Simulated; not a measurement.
# States layer by layer in Ag(533)

The density of states of Ag(533), projected onto the atoms of each layer (PBE, 20 × 8 k-points in the plane). Symbols along the top name the layers, the dashed line is the Fermi level. The brightest or darkest 1 % of values share one colour.

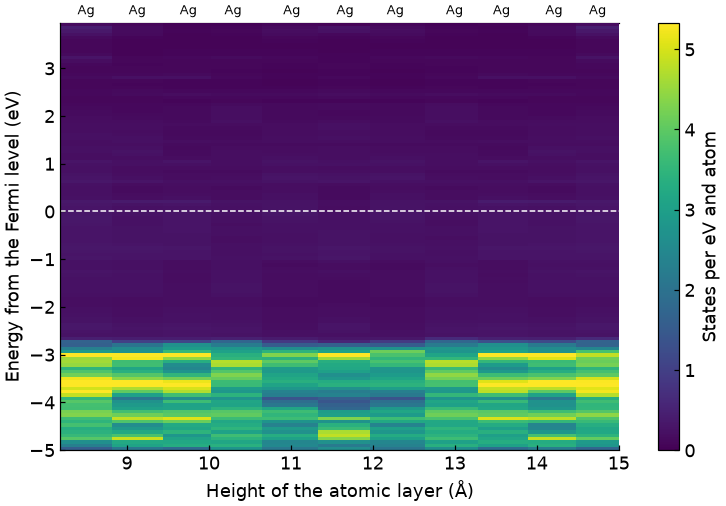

Within 1 eV of the Fermi level the lowest layer holds 0.28 states per eV and atom, the topmost 0.28 and the middle one 0.23. Near the lower face the layers keep the bulk's spacing, near the upper one they are relaxed.

Unless a measurement is named, the values are calculated.

Measured cost: 5.1 min on 4 threads of Arm Neoverse V1, shared host (SCF and DOS, PBE, Ag, 11 atoms, k-mesh 20×8×1, cutoff 420 eV).
